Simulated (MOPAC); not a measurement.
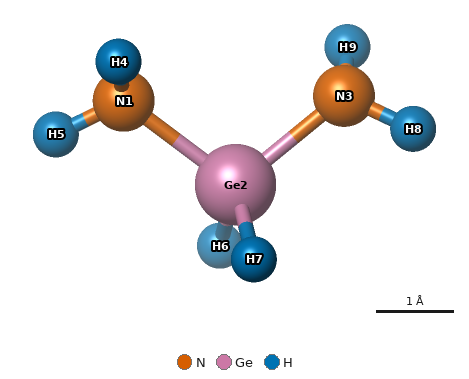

The structure (ball-and-stick view, seen at a tilt; atoms are numbered from 1 in the order of the input). Sticks mark near contacts. Bond lengths as drawn: Ge–H 1.55 Å, Ge–N 1.83 Å and H–N 1.01 Å.

# Property calculation of GeN₂H₆

The run: property calculation of GeN₂H₆. Method and program: PM3, closed shell, COSMO solvent benzene (MOPAC 23.2.5).

The geometry comes from this level: PBE0-D4/def2-TZVP.

The program's output
```
MOPAC v23.2.5
PM3 CALCULATION RESULTS

 *  PM3        - The PM3 Hamiltonian to be used
 *  EPS=2.27   - USE COSMO IMPLICIT SOLVATION MODEL
 *  PULAY      - PULAY'S METHOD TO BE USED IN SCF
 *  1SCF       - DO 1 SCF AND THEN STOP
 *  THREADS=1  - MULTI-THREADING NOT USED
 *  SHIFT      - A DAMPING FACTOR OF    5.00 DEFINED
 *  ITRY=      - DO A MAXIMUM OF    50 ITERATIONS FOR SCF
 *  DAMP=      - DAMP SCF OSCILLATIONS USING DAMP=  1.00
 *  AUX        - OUTPUT AUXILIARY INFORMATION
 *  DENSITY    - FINAL DENSITY MATRIX TO BE PRINTED
 *  DISP       - PRINT DISPERSION AND HYDROGEN BOND ENERGIES
 *  PL         - MONITOR CONVERGENCE IN DENSITY MATRIX
PM3 EPS=2.27 DAMP=1.0 1SCF DENSITY SHIFT=5 PL ITRY=50 DISP PULAY AUX(PRECISION=6) THREADS=1
 GeH6N2

  ATOM    CHEMICAL      BOND LENGTH      BOND ANGLE     TWIST ANGLE
 NUMBER    SYMBOL       (ANGSTROMS)      (DEGREES)       (DEGREES)
   (I)                     NA:I           NB:NA:I       NC:NB:NA:I       NA    NB    NC
     1       N          0.00000000       0.0000000       0.0000000        0     0     0
     2      Ge          1.83218400  *    0.0000000       0.0000000        1     0     0
     3       N          1.83224800  *  103.7223600  *    0.0000000        2     1     0
     4       H          1.01042600  *  114.4549600  *  -63.8936800  *     1     2     3
     5       H          1.00982400  *  109.3161500  *  130.9845300  *     1     4     2
     6       H          1.54658200  *  105.1068000  *   44.9384200  *     2     1     5
     7       H          1.54661400  *  109.6631600  *  126.3234600  *     2     6     1
     8       H          1.00986300  *  115.2424800  *  -76.8485100  *     3     2     6
     9       H          1.01049200  *  109.3093400  * -130.5425100  *     3     8     2

          CARTESIAN COORDINATES

    NO.       ATOM           X           Y           Z

     1         N          0.0000      0.0000      0.0000
     2        Ge          1.8322      0.0000      0.0000
     3         N          2.2668      1.7799      0.0000
     4         H         -0.4183      0.4047      0.8259
     5         H         -0.4307     -0.8937     -0.1888
     6         H          2.2353     -0.8161     -1.2504
     7         H          2.5294     -0.5852      1.2504
     8         H          3.2372      1.9863      0.1888
     9         H          1.9730      2.2822     -0.8261

           Empirical Formula: H6 N2 Ge  =     9 atoms

      MOLECULAR POINT GROUP   :   C2

      RHF CALCULATION, NO. OF DOUBLY OCCUPIED LEVELS = 10

 ITERATION   1 PLS= 0.100E+01 0.000E+00 ENERGY     2760.877974 DELTAE 2660.8779745
 ITERATION   2 PLS= 0.956E+00 0.000E+00 ENERGY       52.987316 DELTAE-2707.8906589
 ITERATION   3 PLS= 0.166E+00 0.000E+00 ENERGY       14.069381 DELTAE  -38.9179345
 ITERATION   4 PLS= 0.422E-01 0.000E+00 ENERGY        5.569731 DELTAE   -8.4996505
 ITERATION   5 PLS= 0.126E-01 0.000E+00 ENERGY        5.389386 DELTAE   -0.1803441
 ITERATION   6 PLS= 0.136E-02 0.000E+00 ENERGY        4.124363 DELTAE   -1.2650237
 ITERATION   7 PLS= 0.433E-03 0.000E+00 ENERGY        3.523867 DELTAE   -0.6004957
 ITERATION   8 PLS= 0.187E-04 0.000E+00 ENERGY        3.501512 DELTAE   -0.0223546
 ITERATION   9 PLS= 0.116E-05 0.000E+00 ENERGY        3.500323 DELTAE   -0.0011892
 ITERATION  10 PLS= 0.104E-06 0.000E+00 ENERGY        3.500243 DELTAE   -0.0000800
 ITERATION   1 PLS= 0.166E-07 0.000E+00 ENERGY        1.702054 DELTAE  -98.2979456
 ITERATION   2 PLS= 0.467E-02 0.000E+00 ENERGY        1.658155 DELTAE   -0.0438997
 ITERATION   3 PLS= 0.150E-04 0.000E+00 ENERGY        1.648243 DELTAE   -0.0099117
 ITERATION   4 PLS= 0.405E-05 0.000E+00 ENERGY        1.644520 DELTAE   -0.0037233
 ITERATION   5 PLS= 0.349E-06 0.000E+00 ENERGY        1.644178 DELTAE   -0.0003413

 -------------------------------------------------------------------------------
 PM3 EPS=2.27 DAMP=1.0 1SCF DENSITY SHIFT=5 PL ITRY=50 DISP PULAY AUX(PRECISION=6) THREADS=1
 GeH6N2

     1SCF WAS SPECIFIED, SO BFGS WAS NOT USED
     SCF FIELD WAS ACHIEVED

                              PM3 CALCULATION

          FINAL HEAT OF FORMATION =          1.64413 KCAL/MOL =       6.87904 KJ/MOL

          TOTAL ENERGY            =     -11642.10133 KCAL/MOL = ELECTRONIC ENERGY + CORE-CORE REPULSION + SOLVATION ENERGY
          ENERGY OF ATOMS         =      11643.74546 KCAL/MOL
                              SUM =          1.64413 KCAL/MOL
          DISPERSION ENERGY       =          0.00000 KCAL/MOL
                              SUM =          1.64413 KCAL/MOL = FINAL HEAT OF FORMATION

          VAN DER WAALS AREA      =        103.34 SQUARE ANGSTROMS

          TOTAL ENERGY            =       -504.84930 EV
          ELECTRONIC ENERGY       =       -949.49673 EV
          CORE-CORE REPULSION     =        444.64744 EV

          DIELECTRIC ENERGY       =         -0.08309 EV
          COSMO AREA              =        103.34 SQUARE ANGSTROMS
          COSMO VOLUME            =         89.91 CUBIC ANGSTROMS

          IONIZATION POTENTIAL    =          9.106173 EV
          HOMO LUMO ENERGIES (EV) =         -9.106  0.199
          NO. OF FILLED LEVELS    =         10
          MOLECULAR WEIGHT        =        106.6508         POINT GROUP:  C2

          MOLECULAR DIMENSIONS (Angstroms)

            Atom       Atom       Distance
            H     8    H     5     4.67866
            H     9    H     7     3.39041
            H     6    H     4     3.33790

          SCF CALCULATIONS        =          2

          WALL-CLOCK TIME         =      0.016 SECONDS
          COMPUTATION TIME        =      0.013 SECONDS

  ATOM    CHEMICAL      BOND LENGTH      BOND ANGLE     TWIST ANGLE
 NUMBER    SYMBOL       (ANGSTROMS)      (DEGREES)       (DEGREES)
   (I)                     NA:I           NB:NA:I       NC:NB:NA:I       NA    NB    NC
     1       N          0.00000000       0.0000000       0.0000000        0     0     0
     2      Ge          1.83218400  *    0.0000000       0.0000000        1     0     0
     3       N          1.83224800  *  103.7223600  *    0.0000000        2     1     0
     4       H          1.01042600  *  114.4549600  *  -63.8936800  *     1     2     3
     5       H          1.00982400  *  109.3161500  *  130.9845300  *     1     4     2
     6       H          1.54658200  *  105.1068000  *   44.9384200  *     2     1     5
     7       H          1.54661400  *  109.6631600  *  126.3234600  *     2     6     1
     8       H          1.00986300  *  115.2424800  *  -76.8485100  *     3     2     6
     9       H          1.01049200  *  109.3093400  * -130.5425100  *     3     8     2

                             CARTESIAN COORDINATES

   1    N        0.000000000     0.000000000     0.000000000
   2   Ge        1.832184000     0.000000000     0.000000000
   3    N        2.266824888     1.779949447     0.000000000
   4    H       -0.418293930     0.404737315     0.825941036
   5    H       -0.430663006    -0.893654136    -0.188828417
   6    H        2.235252796    -0.816070082    -1.250392358
   7    H        2.529443239    -0.585166822     1.250369629
   8    H        3.237187780     1.986308901     0.188772114
   9    H        1.972995962     2.282184527    -0.826146820

           Empirical Formula: H6 N2 Ge  =     9 atoms

      MOLECULAR POINT GROUP   :   C2

                  EIGENVALUES
 -27.88527 -27.18724 -15.62735 -15.57033 -14.90685 -12.96340 -12.74529 -12.13488
  -9.47025  -9.10617   0.19868   0.44871   0.64848   2.70236   4.37605   4.67712
   5.49216   5.49619

              NET ATOMIC CHARGES AND DIPOLE CONTRIBUTIONS

  ATOM NO.   TYPE          CHARGE      No. of ELECS.   s-Pop       p-Pop
    1          N          -0.194232        5.1942     1.44879     3.74545
    2         Ge           0.413624        3.5864     0.77248     2.81389
    3          N          -0.195251        5.1953     1.44916     3.74610
    4          H           0.050493        0.9495     0.94951
    5          H           0.053982        0.9460     0.94602
    6          H          -0.116611        1.1166     1.11661
    7          H          -0.116974        1.1170     1.11697
    8          H           0.054159        0.9458     0.94584
    9          H           0.050809        0.9492     0.94919
 DIPOLE           X         Y         Z       TOTAL
 POINT-CHG.    -0.049     0.057    -0.003     0.075
 HYBRID         0.705    -0.896    -0.001     1.140
 SUM            0.656    -0.840    -0.004     1.066

                     DENSITY MATRIX IS

               S  N  1   PX  N  1   PY  N  1   PZ  N  1    S Ge  2   PX Ge  2
 ------------------------------------------------------------------------------
  S  N    1   1.448787
 PX  N    1  -0.007339   1.071492
 PY  N    1   0.226127  -0.092017   1.258325
 PZ  N    1  -0.291132   0.118059  -0.305239   1.415629
  S Ge    2   0.196950   0.428828  -0.033130   0.045064   0.772481
 PX Ge    2  -0.408439  -0.721169   0.091434  -0.106274   0.008023   0.909968
 PY Ge    2   0.046558  -0.041359   0.169064  -0.071034  -0.010422   0.013138
 PZ Ge    2  -0.012430   0.060503  -0.060857   0.174297   0.000051  -0.021881
  S  N    3  -0.056989  -0.018766  -0.056060   0.020082   0.196858   0.051726
 PX  N    3   0.058851   0.063534  -0.008044   0.020848  -0.069481   0.130340
 PY  N    3   0.005019  -0.080848   0.085356  -0.073659  -0.424452  -0.249231
 PZ  N    3  -0.019963  -0.066472   0.037740  -0.052341  -0.045095  -0.093976
  S  H    4   0.465312  -0.343966   0.318319   0.738409  -0.019669   0.064017
  S  H    5   0.472234  -0.351583  -0.785936  -0.128360  -0.028313   0.061519
  S  H    6  -0.020202   0.037286   0.002843   0.043280   0.497037   0.221723
  S  H    7   0.069663   0.005132   0.085293  -0.117988   0.497053   0.366894
  S  H    8   0.052640   0.065650   0.008513   0.002895  -0.028233   0.038636
  S  H    9   0.004897  -0.009335   0.021394  -0.010289  -0.019595  -0.029290

              PY Ge  2   PZ Ge  2    S  N  3   PX  N  3   PY  N  3   PZ  N  3
 ------------------------------------------------------------------------------
 PY Ge    2   0.903565
 PZ Ge    2  -0.016918   1.000362
  S  N    3   0.407579   0.012326   1.449156
 PX  N    3  -0.116369  -0.044617  -0.218060   1.205544
 PY  N    3  -0.682711   0.073074   0.060869  -0.124689   1.124874
 PZ  N    3  -0.086580   0.174046   0.291293  -0.268240   0.186985   1.415678
  S  H    4   0.014530   0.024358   0.004898  -0.018574   0.014169   0.010291
  S  H    5  -0.054795  -0.008174   0.052619  -0.023811  -0.061789  -0.002941
  S  H    6  -0.431858  -0.679087   0.069693  -0.083929   0.014934   0.117717
  S  H    7  -0.317731   0.679030  -0.020279  -0.011638  -0.035340  -0.043227
  S  H    8  -0.072648   0.008194   0.472058   0.847062   0.154994   0.128143
  S  H    9  -0.058554  -0.024384   0.465194  -0.227483   0.409506  -0.738613

               S  H  4    S  H  5    S  H  6    S  H  7    S  H  8    S  H  9
 ------------------------------------------------------------------------------
  S  H    4   0.949507
  S  H    5  -0.019783   0.946018
  S  H    6   0.092536  -0.015317   1.116611
  S  H    7  -0.030256  -0.007248   0.055722   1.116974
  S  H    8  -0.008470  -0.027031  -0.007308  -0.015251   0.945841
  S  H    9   0.011889  -0.008452  -0.030283   0.092547  -0.019626   0.949191

          ATOMIC ORBITAL ELECTRON POPULATIONS

     Atom    s        px        py        pz
    1  N   1.44879   1.07149   1.25833   1.41563
    2 Ge   0.77248   0.90997   0.90356   1.00036
    3  N   1.44916   1.20554   1.12487   1.41568
    4  H   0.94951
    5  H   0.94602
    6  H   1.11661
    7  H   1.11697
    8  H   0.94584
    9  H   0.94919

 *                    *
 * JOB ENDED NORMALLY *
 *                    *

 TOTAL JOB TIME:             0.02 SECONDS

 == MOPAC DONE ==
```

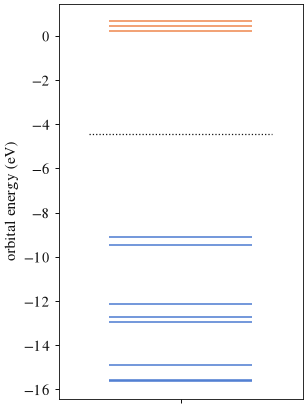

Orbital energies near the frontier; the dotted line parts filled from empty levels, and levels within 0.02 eV of each other stand side by side. Highest filled −9.11 eV, lowest empty 0.20 eV, 9.31 eV apart.

This output came from the following input.

Input (job.mop)
```
PM3 EPS=2.27 DAMP=1.0 1SCF DENSITY SHIFT=5 PL ITRY=50 DISP PULAY AUX(PRECISION=6) THREADS=1
GeH6N2

N     0.000000  0    0.000000  0    0.000000  0   0   0   0
Ge    1.832184  1    0.000000  0    0.000000  0   1   0   0
N     1.832248  1  103.722360  1    0.000000  0   2   1   0
H     1.010426  1  114.454960  1  -63.893680  1   1   2   3
H     1.009824  1  109.316150  1  130.984530  1   1   4   2
H     1.546582  1  105.106800  1   44.938420  1   2   1   5
H     1.546614  1  109.663160  1  126.323460  1   2   6   1
H     1.009863  1  115.242480  1  -76.848510  1   3   2   6
H     1.010492  1  109.309340  1 -130.542510  1   3   8   2
```

Launched with:
```bash
mopac job.mop
```

Summary

- outcome: converged
- total energy: −18.552870 hartree
- dispersion energy: 0.000000 hartree
- heat of formation: 1.64 kcal/mol
- basis functions: 18
- HOMO: −9.11 eV
- LUMO: 0.20 eV
- dipole moment: 1.07 D
- hardware: 1 thread of Arm Neoverse N1, 98 GiB of memory available, shared host
- peak memory: 0.12 GiB

Notes

Settings chosen away from the usual ones: converger; damp; itry; shift. MOPAC's energies along a path are heats of formation.
